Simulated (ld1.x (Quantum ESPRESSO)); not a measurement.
# A PAW potential for Ho, from input to tests

Task: generate the file, and judge it by its errors in other configurations, its logarithmic derivatives, its ghosts and its cutoff.

Method: ld1.x (Quantum ESPRESSO) 7.5, LDA (PW92), scalar-relativistic.

## Step 1: The atom and the settings

Typed settings, in words:

| Property | Result |
| --- | --- |
| element | holmium (Ho, Z = 67) |
| type | PAW |
| frozen core | [Kr] 4d10 |
| valence charge | 21 |
| reference configuration | 4f11 5s2 5p6 5d0 6s2 6p0 |
| partial waves | 5s (bound): rcut 1.65, rcutus 2.05 bohr; 6s (bound): rcut 1.65, rcutus 2.05 bohr; 5p (bound): rcut 2.60, rcutus 2.80 bohr; 6p (bound, empty): rcut 2.60, rcutus 2.80 bohr; 5d (bound, empty): rcut 2.15, rcutus 2.50 bohr; 5d channel at 2.5 Ry: rcut 2.15, rcutus 2.50 bohr; 4f (bound): rcut 1.10, rcutus 1.45 bohr; 4f channel at 1.15 Ry: rcut 1.10, rcutus 1.45 bohr |
| local potential | all-electron potential smoothed inside 1.10 bohr (lloc = -2) |
| core correction | Bessel-smoothed model core inside 1.30 bohr |
| augmentation charge | GAUSS, radius 1.25 bohr |

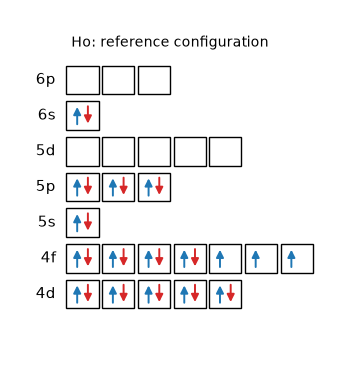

The outer shells as boxes. The arrows follow Hund's rule for the drawing; the calculation itself is spin-unpolarised.

An earlier all-electron run gives the scale for the radii.

All-electron outer shells of the reference configuration (LDA (PW92), scalar-relativistic, ld1.x):

```
shell  level (eV)  outermost node (bohr)  outermost maximum (bohr)
   4p     -302.38                   0.27                      0.51
   4d     -159.01                   0.25                      0.52
   5s      -50.53                   0.62                      1.13
   5p      -26.00                   0.66                      1.29
   6s       -3.94                   1.54                      3.35
   4f       -3.36                      –                      0.52
   5d       -1.21                   0.75                      2.13
   6p       -1.19                   1.89                      4.75
```

## Step 2: Generating the potential

The input, Ho.in:

```
 &input
   title='Ho', zed=67., rel=1, dft='PW', iswitch=3,
   config='[Xe] 4f11 5d0 6s2 6p0',
   nld=4, rlderiv=3.05, eminld=-6.0, emaxld=5.0, deld=0.02
 /
 &inputp
   pseudotype=3, lpaw=.true., tm=.true., lloc=-2, rcloc=1.10,
   nlcc=.true., new_core_ps=.true., rcore=1.30,
   which_augfun='GAUSS', rmatch_augfun=1.25,
   file_pseudopw='Ho.UPF', file_wfcaegen='ae.wfc', file_wfcncgen='nc.wfc', file_beta='beta', file_chi='chi', file_wfcusgen='us.wfc'
 /
8
5S  1  0   2.00   0.00  1.65  2.05  0.0
6S  2  0   2.00   0.00  1.65  2.05  0.0
5P  2  1   6.00   0.00  2.60  2.80  0.0
6P  3  1   0.00   0.00  2.60  2.80  0.0
5D  3  2   0.00   0.00  2.15  2.50  0.0
5D  3  2   0.00   2.50  2.15  2.50  0.0
4F  4  3  11.00   0.00  1.10  1.45  0.0
4F  4  3   0.00   1.15  1.10  1.45  0.0
 &test
   configts(1)='4f11 5s2 5p6 5d0 6s2 6p0'
 /
```

Run with:

```
$ ld1.x < Ho.in > Ho.out
```

Output in Ho.out (without the banner and most projector matrices):

```text
     Program LD1 v.7.5
     --------------------------- All-electron run ----------------------------

     Ho
     scalar relativistic calculation

     atomic number is 67.00
     dft =PW   lsd =0 sic =0 latt =0  beta=0.20 tr2=1.0E-14
     Exchange-correlation= PW
                           (   1   4   0   0   0   0   0)
     mesh =1265 r(mesh) =  99.01857 a.u. xmin = -7.00 dx = 0.01250
     1 Ry =  13.60569312 eV, c = 137.03599908

     n l     nl                  e(Ry)          e(Ha)          e(eV)
     1 0     1S 1( 2.00)     -4075.5294     -2037.7647    -55450.4025
     2 0     2S 1( 2.00)      -681.7769      -340.8885     -9276.0474
     2 1     2P 1( 6.00)      -604.2294      -302.1147     -8220.9601
     3 0     3S 1( 2.00)      -152.2304       -76.1152     -2071.2001
     3 1     3P 1( 6.00)      -128.5359       -64.2679     -1748.8194
     4 0     4S 1( 2.00)       -30.0258       -15.0129      -408.5217
     4 1     4P 1( 6.00)       -22.2242       -11.1121      -302.3761
     3 2     3D 1(10.00)       -98.4167       -49.2084     -1339.0276
     5 0     5S 1( 2.00)        -3.7141        -1.8570       -50.5323
     5 1     5P 1( 6.00)        -1.9112        -0.9556       -26.0035
     4 2     4D 1(10.00)       -11.6869        -5.8434      -159.0077
     4 3     4F 1(11.00)        -0.2469        -0.1235        -3.3599
     5 2     5D 1( 0.00)        -0.0887        -0.0443        -1.2062
     6 0     6S 1( 2.00)        -0.2896        -0.1448        -3.9404
     6 1     6P 1( 0.00)        -0.0878        -0.0439        -1.1950

     final scf error:  4.5E-15 reached in  28 iterations

     Etot =  -25216.538561 Ry,  -12608.269280 Ha, -343088.485279 eV

     Ekin =   27267.763750 Ry,   13633.881875 Ha,  370996.825731 eV
     Encl =  -61815.711638 Ry,  -30907.855819 Ha, -841045.602729 eV
     Eh   =    9855.729708 Ry,    4927.864854 Ha,  134094.033904 eV
     Exc  =    -524.320380 Ry,    -262.160190 Ha,   -7133.742185 eV

     normalization and overlap integrals

     s(1S/1S) =  1.000000  <r> =   0.0208  <r2> =    0.0006  r(max) =   0.0132
     s(2S/2S) =  1.000000  <r> =   0.0881  <r2> =    0.0092  r(max) =   0.0749
     s(2P/2P) =  1.000000  <r> =   0.0781  <r2> =    0.0074  r(max) =   0.0605
     s(3S/3S) =  1.000000  <r> =   0.2301  <r2> =    0.0605  r(max) =   0.2113
     s(3P/3P) =  1.000000  <r> =   0.2290  <r2> =    0.0608  r(max) =   0.2086
     s(4S/4S) =  1.000000  <r> =   0.5191  <r2> =    0.3043  r(max) =   0.4821
     s(4P/4P) =  1.000000  <r> =   0.5504  <r2> =    0.3449  r(max) =   0.5068
     s(3D/3D) =  1.000000  <r> =   0.2079  <r2> =    0.0508  r(max) =   0.1687
     s(5S/5S) =  1.000000  <r> =   1.2760  <r2> =    1.8364  r(max) =   1.1278
     s(5P/5P) =  1.000000  <r> =   1.5231  <r2> =    2.6507  r(max) =   1.2941
     s(4D/4D) =  1.000000  <r> =   0.5967  <r2> =    0.4137  r(max) =   0.5196
     s(4F/4F) =  1.000000  <r> =   0.8556  <r2> =    1.0298  r(max) =   0.5196
     s(5D/5D) =  1.000000  <r> =   3.4694  <r2> =   15.5866  r(max) =   2.1336
     s(6S/6S) =  1.000000  <r> =   4.0091  <r2> =   18.3458  r(max) =   3.3461
     s(6P/6P) =  1.000000  <r> =   5.7996  <r2> =   38.8700  r(max) =   4.7484

     ------------------------ End of All-electron run ------------------------

     --------------------- Generating PAW atomic setup --------------------

      Generating local potential from pseudized AE potential:
      Matching radius rcloc =   1.1000
      Enforcing V''(0)=0 (lloc=-2)

      Local pseudo, rcloc= 1.100 Estimated cut-off energy=    26.19 Ry

      Computing core charge for nlcc:

       r > 1.31 : true rho core
      Core charge pseudized with two Bessel functions
      Integrated core pseudo-charge :   4.86
      Wfc-us  5S rcutus= 2.055  Estimated cut-off energy=    13.02 Ry
      Wfc-us  6S rcutus= 2.055  Estimated cut-off energy=    26.21 Ry
      Wfc-us  5P rcutus= 2.774  Estimated cut-off energy=    11.31 Ry
      Wfc-us  6P rcutus= 2.774  Estimated cut-off energy=    21.25 Ry
      Wfc-us  5D rcutus= 2.510  Estimated cut-off energy=    17.77 Ry
      Wfc-us  5D rcutus= 2.510  Estimated cut-off energy=    32.91 Ry
      Wfc-us  4F rcutus= 1.448  Estimated cut-off energy=    76.00 Ry
      Wfc-us  4F rcutus= 1.448  Estimated cut-off energy=   124.48 Ry

     Required augmentation: GAUSS   radius:    1.250000
     Message from routine us2paw:
     GAUSS augmentation functions are ususally harder than BESSEL; use BESSEL instead unless you have discontinuity in local potential

     Estimated PAW energy = -813.521068 Ryd

     The PAW screened D coefficients
    12.00699     5.70696     0.00000     0.00000     0.00000     0.00000
     0.00000     0.00000
     5.70696     2.56152     0.00000     0.00000     0.00000     0.00000
     0.00000     0.00000
     0.00000     0.00000    -0.08838     1.33308     0.00000     0.00000
     0.00000     0.00000
     0.00000     0.00000     1.33308     1.17849     0.00000     0.00000
     0.00000     0.00000
     0.00000     0.00000     0.00000     0.00000     0.13843     0.46912
     0.00000     0.00000
     0.00000     0.00000     0.00000     0.00000     0.46912     0.60557
     0.00000     0.00000
     0.00000     0.00000     0.00000     0.00000     0.00000     0.00000
    -1.64435    -1.21677
     0.00000     0.00000     0.00000     0.00000     0.00000     0.00000
    -1.21677    -2.34649

     The PAW descreened D coefficients (US)
     0.74875    -0.91630     0.00000     0.00000     0.00000     0.00000
     0.00000     0.00000
    -0.91630    -0.71955     0.00000     0.00000     0.00000     0.00000
     0.00000     0.00000
     0.00000     0.00000    12.76137    -3.88319     0.00000     0.00000
     0.00000     0.00000
     0.00000     0.00000    -3.88319    -4.81888     0.00000     0.00000
     0.00000     0.00000
     0.00000     0.00000     0.00000     0.00000     0.80325    -1.33400
     0.00000     0.00000
     0.00000     0.00000     0.00000     0.00000    -1.33400    -6.22749
     0.00000     0.00000
     0.00000     0.00000     0.00000     0.00000     0.00000     0.00000
    12.94019     5.11887
     0.00000     0.00000     0.00000     0.00000     0.00000     0.00000
     5.11887    -0.48984

     ------------------- End of pseudopotential generation -------------------

     [... the all-electron block is printed once more ...]


     Computing logarithmic derivative in   3.04675
     Computing logarithmic derivative in   3.04675
     Computing the partial wave expansion
     R is outside the sphere for l=    0 j= 0.00
     R is outside the sphere for l=    0 j= 0.00
     R is outside the sphere for l=    1 j= 0.00
     R is outside the sphere for l=    1 j= 0.00
     R is outside the sphere for l=    2 j= 0.00
     R is outside the sphere for l=    2 j= 0.00
     R is outside the sphere for l=    3 j= 0.00
     R is outside the sphere for l=    3 j= 0.00

     ---------------------- Testing the pseudopotential ----------------------

     Ho
     scalar relativistic calculation

     atomic number is 67.00   valence charge is 21.00
     dft = SLA  PW   NOGX NOGC   lsd =0 sic =0 latt =0  beta=0.20 tr2=1.0E-14
     mesh =1265 r(mesh) =  99.01857 xmin = -7.00 dx = 0.01250

     n l     nl             e AE (Ry)        e PS (Ry)    De AE-PS (Ry)
     4 3     4F   1(11.00)       -0.24695       -0.24675       -0.00019
     1 0     5S   1( 2.00)       -3.71406       -3.71406        0.00000
     2 1     5P   1( 6.00)       -1.91122       -1.91120       -0.00002
     3 2     5D   1( 0.00)       -0.08866       -0.08870        0.00004
     2 0     6S   1( 2.00)       -0.28962       -0.28966        0.00005
     3 1     6P   1( 0.00)       -0.08783       -0.08789        0.00006

     eps = 5.2E-15  iter = 21

     Etot =  -25216.538561 Ry,  -12608.269280 Ha, -343088.485279 eV
     Etotps =  -813.521082 Ry,    -406.760541 Ha,  -11068.518196 eV

     Ekin =     638.577740 Ry,     319.288870 Ha,    8688.292766 eV
     Encl =   -1254.500904 Ry,    -627.250452 Ha,  -17068.354321 eV
     Ehrt =     326.723206 Ry,     163.361603 Ha,    4445.295678 eV
     Ecxc =    -524.321125 Ry,    -262.160562 Ha,   -7133.752319 eV
     (Ecc =      -7.987612 Ry,      -3.993806 Ha,    -108.677001 eV)

     ---------------------- End of pseudopotential test ----------------------
```

Run time: 2.1 s. Hardware: 1 thread of Neoverse-V1, shared host. This counts the later configuration tests of the new file too.

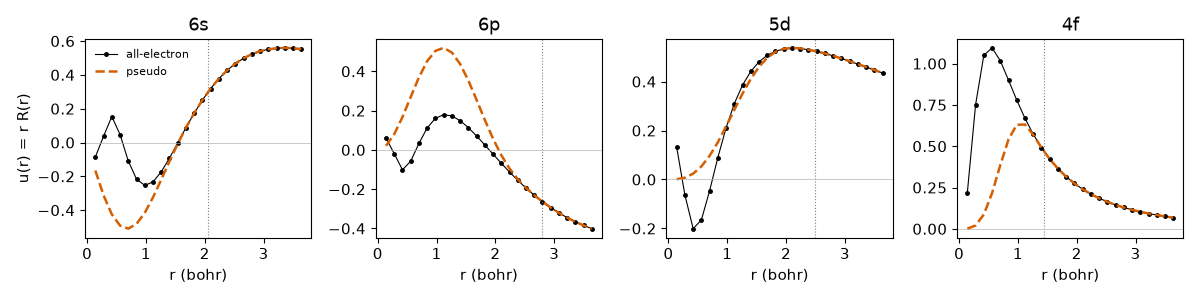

Bound waves of the atom and their pseudo partners (6s, 6p, 5d, 4f), with the matching radii dotted. The curves join 26 sampled radii, too few to resolve the innermost nodes.

## Step 3: Transferability test

The input, Ho.test.in:

```
 &input
   title='Ho', zed=67., rel=1, dft='PW', iswitch=2,
   config='[Xe] 4f11 5d0 6s2 6p0'
 /
 &test
   file_pseudo='Ho.UPF', nconf=10,
   configts(1)='4f11 5s2 5p6 5d0 6s2 6p0',
   configts(2)='4f11 5s2 5p6 5d0 6s1 6p0',
   configts(3)='4f11 5s2 5p6 5d0 6s0 6p0',
   configts(4)='4f10 5s2 5p6 5d0 6s0 6p0',
   configts(5)='4f11 5s2 5p6 5d0 6s0 6p2',
   configts(6)='4f12 5s2 5p6 5d0 6s0 6p0',
   configts(7)='4f11 5s2 5p6 5d0 6s1.5 6p0',
   configts(8)='4f10 5s2 5p6 5d1 6s1 6p0',
   configts(9)='4f11 5s2 5p6 5d0 6s2 6p0', lsdts(9)=1,
   configts(10)='4f11 5s2 5p6 5d0 6s1 6p0', lsdts(10)=1
 /
```

Run with:

```
$ ld1.x < Ho.test.in > Ho.test.out
```

Ho.test.out, the pseudopotential blocks:

```text
     ---------------------- Testing the pseudopotential ----------------------

     Ho
     scalar relativistic calculation

     atomic number is 67.00   valence charge is 21.00
     dft =SLA  PW   NOGX NOGC   lsd =0 sic =0 latt =0  beta=0.20 tr2=1.0E-14
     mesh =1265 r(mesh) =  99.01857 xmin = -7.00 dx = 0.01250

     n l     nl             e AE (Ry)        e PS (Ry)    De AE-PS (Ry)
     4 3     4F   1(11.00)       -0.24695       -0.24675       -0.00019
     1 0     5S   1( 2.00)       -3.71406       -3.71406        0.00000
     2 1     5P   1( 6.00)       -1.91122       -1.91120       -0.00002
     3 2     5D   1( 0.00)       -0.08866       -0.08870        0.00004
     2 0     6S   1( 2.00)       -0.28962       -0.28966        0.00005
     3 1     6P   1( 0.00)       -0.08783       -0.08789        0.00006

     eps = 5.3E-15  iter = 21

     Etot =  -25216.538561 Ry,  -12608.269280 Ha, -343088.485281 eV
     Etotps =  -813.521082 Ry,    -406.760541 Ha,  -11068.518196 eV

     Ekin =     638.577740 Ry,     319.288870 Ha,    8688.292767 eV
     Encl =   -1254.500904 Ry,    -627.250452 Ha,  -17068.354322 eV
     Ehrt =     326.723206 Ry,     163.361603 Ha,    4445.295678 eV
     Ecxc =    -524.321125 Ry,    -262.160562 Ha,   -7133.752319 eV
     (Ecc =      -7.987612 Ry,      -3.993806 Ha,    -108.677001 eV)

     ---------------------- End of pseudopotential test ----------------------

     ---------------------- Testing the pseudopotential ----------------------

     Ho
     [...]
     n l     nl             e AE (Ry)        e PS (Ry)    De AE-PS (Ry)
     4 3     4F   1(11.00)       -0.73141       -0.73208        0.00067
     1 0     5S   1( 2.00)       -4.20370       -4.20308       -0.00061
     2 1     5P   1( 6.00)       -2.39919       -2.39931        0.00012
     3 2     5D   1( 0.00)       -0.51721       -0.51719       -0.00002
     2 0     6S   1( 1.00)       -0.67779       -0.67769       -0.00010
     3 1     6P   1( 0.00)       -0.41110       -0.41138        0.00028

     eps = 2.1E-16  iter = 21

     Etot =  -25216.059191 Ry,  -12608.029596 Ha, -343081.963127 eV
     Etotps =  -813.041515 Ry,    -406.520757 Ha,  -11061.993346 eV
     dEtot_ae =       0.479369 Ry
     dEtot_ps =       0.479568 Ry,   Delta E=      -0.000198 Ry

     [...]
     ---------------------- End of pseudopotential test ----------------------

     ---------------------- Testing the pseudopotential ----------------------

     Ho
     [...]
     n l     nl             e AE (Ry)        e PS (Ry)    De AE-PS (Ry)
     4 3     4F   1(11.00)       -1.29298       -1.29632        0.00334
     1 0     5S   1( 2.00)       -4.77255       -4.77133       -0.00122
     2 1     5P   1( 6.00)       -2.96367       -2.96506        0.00139
     3 2     5D   1( 0.00)       -1.00699       -1.00701        0.00002
     2 0     6S   1( 0.00)       -1.08051       -1.08000       -0.00052
     3 1     6P   1( 0.00)       -0.73978       -0.74455        0.00477

     eps = 4.5E-16  iter = 24

     Etot =  -25215.176057 Ry,  -12607.588029 Ha, -343069.947476 eV
     Etotps =  -812.158299 Ry,    -406.079150 Ha,  -11049.976585 eV
     dEtot_ae =       1.362503 Ry
     dEtot_ps =       1.362783 Ry,   Delta E=      -0.000280 Ry

     [...]
     ---------------------- End of pseudopotential test ----------------------
```

7 tests gave no usable energy difference (4f10 5s2 5p6 5d0 6s0 6p0; 4f11 5s2 5p6 5d0 6s0 6p2; 4f12 5s2 5p6 5d0 6s0 6p0; 4f11 5s2 5p6 5d0 6s1.5 6p0; others); the test run stopped with "negative rho".

Excitation and ionisation energies from 4f11 5s2 5p6 5d0 6s2 6p0, with the error of the potential.

| valence configuration | charge | ΔE all-electron (eV) | error AE − PS (meV) |
| --- | --- | --- | --- |
| 4f11 5s2 5p6 5d0 6s1 6p0 | +1 | 6.522 | -2.7 |
| 4f11 5s2 5p6 5d0 6s0 6p0 | +2 | 18.538 | -3.8 |

## Step 4: Logarithmic derivatives

Taken from the files of the generation run. The phase is arctan(r·u′/u) with u = r·R, unwrapped, with energies in Ry. A pole is an energy at which the radial function vanishes at the test radius. The pseudo phase is shifted by a multiple of π to meet the all-electron one at the reference energy. Levels narrower than the energy grid can be missing from the poles. Left out: p, d, where the overlap operator is not positive , so their phases aren't trusted. The last column is the largest difference on the grid between −1 and +1 Ry.

| channel | radius (bohr) | reference (Ry) | poles AE | poles PS | window around the reference with phases within 0.05 rad (Ry) | largest difference near zero (rad) |
| --- | --- | --- | --- | --- | --- | --- |
| s | 3.05 | -0.29 | -3.69, 1.94 | -3.69, -1.39, 1.95 | -1.4 to 4.7 | 0.000 |
| f | 3.05 | -0.25 | -0.22, 3.29 | -0.22, 3.29 | the whole range | 0.003 |

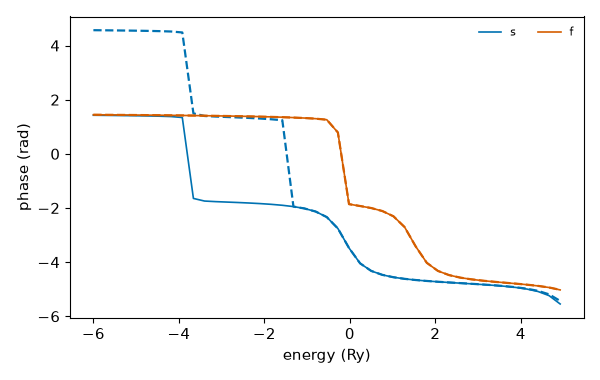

All-electron (solid) and pseudo (dashed) phases against energy.

## Step 5: Plane-wave convergence, by spherical Bessel functions

This step uses the generator's waves and projectors in a separate script. Basis: spherical Bessel functions vanishing at 20 bohr, q² up to the cutoff; potential fixed at the reference.

No cutoffs are read. The overlap operator is not positive in p, d (lowest eigenvalue -0.620), so the test is not defined there. Ghost test: ghost state, bound below the all-electron valence or empty levels of the same l: s at -18.9 eV (p, d not tested).

## Step 6: Results

```
                                                quantity                                                      value
                                                 cutoffs                                             not determined
                                            bound ghosts                                             s at -18.93 eV
                            largest test error (AE − PS)  -3.8 meV, for 4f11 5s2 5p6 5d0 6s0 6p0 (7 tests unsolved)
largest phase difference near zero energy, channels read                                                  0.003 rad
         lowest eigenvalue of the overlap (Bessel basis)                                                 -0.620 (p)
```

It has a bound ghost (s), a state that the atom doesn't have, and that rules the file out. The overlap operator is not positive definite in p, d, so a plane-wave run would break down once the basis is large enough. The worst unpolarised test, 4f11 5s2 5p6 5d0 6s0 6p0, is off by 3.8 meV on 18.5 eV; by total energies transferability rates as very good where solved. Atomic tests can pass in spite of a ghost, since they solve only for the levels asked. The test run broke off, so later configurations gave nothing; the verdict rests on few tests. No cutoffs are read. Near zero energy the phases of the channels with partial waves that could be evaluated agree within 0.003 rad. The pseudo curves have a pole with no partner nearby in the atom's: s at -1.39 Ry. These are tests on the free atom; a crystal test is still owed.
